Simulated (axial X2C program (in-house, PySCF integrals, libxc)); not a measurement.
# RaLi⁻: relativistic diatomic calculation

- system: RaLi⁻. The reference is closed-shell RaLi⁻; the roots are vertical excitation energies. The distance is the PBE0 minimum at charge −1.
- method: EOM-EE-CCSD, two-component X2C with atomic mean-field Coulomb and Gaunt terms, Ra dyall-acv3z, Li dyall-acv3z (cores contracted) (axial X2C program (in-house, PySCF integrals, libxc))

### The input
```
{"zs": [88, 3], "q": -1, "bas": ["dyall-acv3z", "dyall-acv3z"], "r0": 3.34, "eom": "ee", "thr": -2.0, "nmax": 88}
```

The line is the task of a batch: nuclear charges, charge, bases, a first guess of the distance and further settings. This report covers the levels named above. The log is that of the reference distance 4.16 Å.

Hardware: 1 thread of Intel Xeon (Granite Rapids), 16 GiB of memory available, shared host.

The run was one of a batch that the task file lists, launched with:
```bash
python <driver script> task.json out
```

### The program's output
```
two-component X2C + atomic mean field  HF
basis functions 246  fitting functions 1210  grid points 5093
iter        total energy     max residual
   1     -24999.965015988     1.28e+00
   2     -24999.994426627     1.05e-02
   3     -24999.994978362     2.01e-02
   4     -24999.995059574     3.59e-03
   5     -24999.995074653     2.68e-03
   6     -24999.995078469     1.24e-03
   7     -24999.995079646     1.60e-04
   8     -24999.995079964     3.04e-04
   9     -24999.995080052     1.08e-04
  10     -24999.995080070     1.90e-05
  11     -24999.995080074     2.17e-05
  12     -24999.995080075     5.83e-06
  13     -24999.995080075     2.72e-06
  14     -24999.995080075     3.82e-06
  15     -24999.995080075     1.59e-06
converged
one-electron -34066.63870318  Coulomb 9502.03727252  exact exchange -442.95496762  xc functional 0.00000000  nuclear repulsion 33.58239992  atomic mean-field constant -26.02108171
correlated 12  virtual 324  natural virtual 88  E(MP2) -0.207052497  MP2 remainder -0.028974245
iter   CCSD correlation   residual
   1     -0.193725041   2.13e-01
   2     -0.203751895   1.02e-01
   3     -0.204086628   3.55e-02
   4     -0.204288384   1.54e-02
   5     -0.204383947   6.04e-03
   6     -0.204408651   3.24e-03
   7     -0.204399381   1.40e-03
   8     -0.204409210   6.96e-04
   9     -0.204406011   3.53e-04
  10     -0.204405616   1.81e-04
  11     -0.204405463   1.10e-04
  12     -0.204404885   6.39e-05
  13     -0.204404680   3.89e-05
  14     -0.204404525   2.45e-05
  15     -0.204404445   1.48e-05
  16     -0.204404439   8.49e-06
(T) -0.00716416361077021  T1 0.0395  D1 0.0885  max T2 0.085
EOM-EE-CCSD roots
2*Omega      energy/Eh   energy/eV  one-particle weight
    0       0.02307218      0.6278      0.945
    0       0.02599557      0.7074      0.936
    0       0.02959804      0.8054      0.943
    0       0.03697931      1.0063      0.945
    0       0.03777541      1.0279      0.950
    2       0.02455301      0.6681      0.943
    2       0.02966040      0.8071      0.942
    2       0.03674102      0.9998      0.899
    2       0.03779144      1.0284      0.939
    4       0.02980218      0.8110      0.941
    4       0.03909764      1.0639      0.944
    4       0.04542160      1.2360      0.932
    6       0.06965427      1.8954      0.937
```

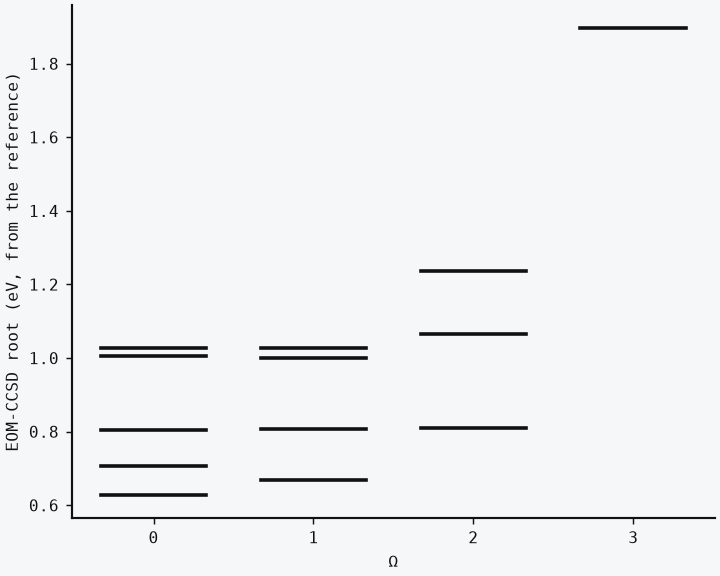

**Figure 1.** EOM-CCSD roots by Ω at 4.16 Å. The lowest has Ω = 0 and lies at 0.628 eV, with one-particle weight 0.94.

### Key numbers

| quantity | value |
| --- | --- |
| outcome | converged |
| HF energy of the reference RaLi⁻ | −24999.99508 hartree |
| MP2 energy of the reference RaLi⁻ | −25000.20213 hartree |
| CCSD energy of the reference RaLi⁻ (with the MP2 share of the virtual spinors left out of the coupled-cluster step) | −25000.22846 hartree |
| CCSD(T) energy of the reference RaLi⁻ | −25000.23562 hartree |
| T1 diagnostic (spinor form; for a closed shell √2 times the usual value) | 0.039 |
| wall time | 37 s |
| peak memory | 0.85 GiB |
